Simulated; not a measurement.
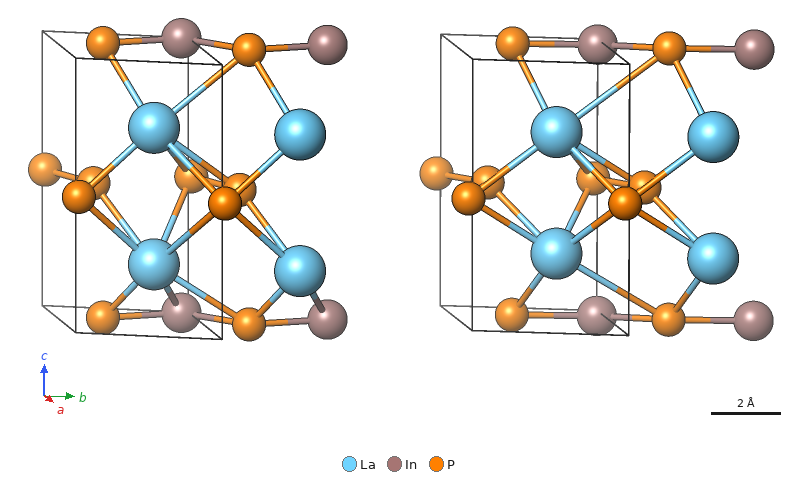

Two geometries of solid La2InP3 (built on the Ce2CuGe3-187 type type), drawn at one scale. One is the start of a relaxation, the other its converged end. A ball-and-stick model of the cell of the calculation, reduced to other axes, repeated 1 × 2 × 1 with one cell outlined, seen slightly off an axis. Lengths and directions refer to the drawn axes.

Computed with DFT, PBEsol, plane waves, PAW. Settings: plane-wave cutoff 420 eV; k-point mesh 6 × 6 × 2; occupations fermi dirac; smearing width 0.05 eV; no spin polarisation; cell and atoms relaxed; force threshold 0.01 eV/Å; at most 120 steps.

Q: Which one is relaxed?

A: The right one is the relaxed one. Case: shaken. The atom that moves furthest relative to the cell is a La atom (0.41 Å along [3 −1 2]). By element the largest moves are La 0.41 Å, P 0.36 Å, In 0.27 Å. Cell: a 4.348 → 4.005 Å (−7.9 %), b 4.425 → 4.673 Å (+5.6 %), c 8.157 → 8.058 Å (−1.2 %), α 89.7° → 89.4°, γ 61.4° → 64.7°. Volume −1.1 %. Among the contacts that change: La–P 3.326 → 3.974 Å, La–P 3.674 → 3.119 Å, In–La 2.961 → 3.487 Å, La–P 3.589 → 4.112 Å. Bond angles that change, for instance: P–In–P 115.7° → 129.3°, P–In–P 111.3° → 99.8°, La–In–P 69.2° → 58.8°. The space group (tolerance 0.01 Å) goes from P1 (No. 1) to Cm (No. 8). The energy falls by 188 meV per atom in 13 accepted moves (15 points after the start). Largest force component: 2.9 eV/Å at the start, 0.0037 eV/Å at the end. The pressure goes from 1.72 to 0.00 GPa. The SCF was repeated twice at an unchanged geometry on a basis and grid sized afresh for the cell, which shifted the energy by 0.4 meV per atom at most. The run took 60 s on 2 threads of AMD EPYC 9R45 96-Core Processor (Zen 5), on a shared host, peak memory 0.56 GiB.

Limits of the set-up: the k-point mesh is coarse for a cell with partly filled bands.
